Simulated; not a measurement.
# The network of 65SiO₂–14Al₂O₃–11MgO–11Na₂O (mol %) glass

A 65SiO₂–14Al₂O₃–11MgO–11Na₂O (mol %) glass at 2.49 g/cm³. 117 atoms were held at 4000 K as a melt, then quenched to 300 K at 25 K/ps, with the pair potential of Pedone and co-workers (2006). After that the atoms were relaxed with revPBE in the fixed cell. At this density revPBE finds a pressure of 2.9 GPa: the cell would rather grow.

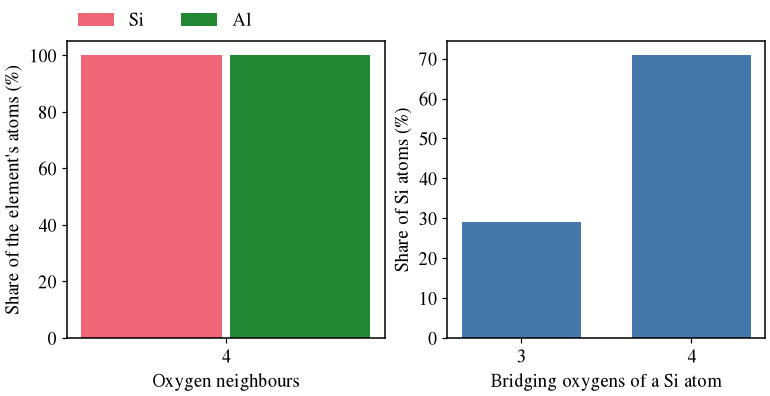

All 24 Si atoms have four oxygen neighbours. All 10 Al atoms have four oxygen neighbours. Bonds to Mg and Na aren't counted here. An oxygen bridges where it is bound to two or more Si or Al atoms: 62 of the 71 oxygens do, 9 hang on one such atom. On average a Si atom has 3.71 bridging oxygens. Of the 67 pairs of neighbouring units (each a Si or Al atom with its oxygens), 66 share a corner and 1 an edge.

Values given without a source come from calculations.

Measured cost: 3.9 min on 4 threads of Arm Neoverse V1, shared host (relaxation of atoms, revPBE, Na8Mg4Al10Si24O71, 117 atoms, k-mesh 1×1×1, cutoff 420 eV).
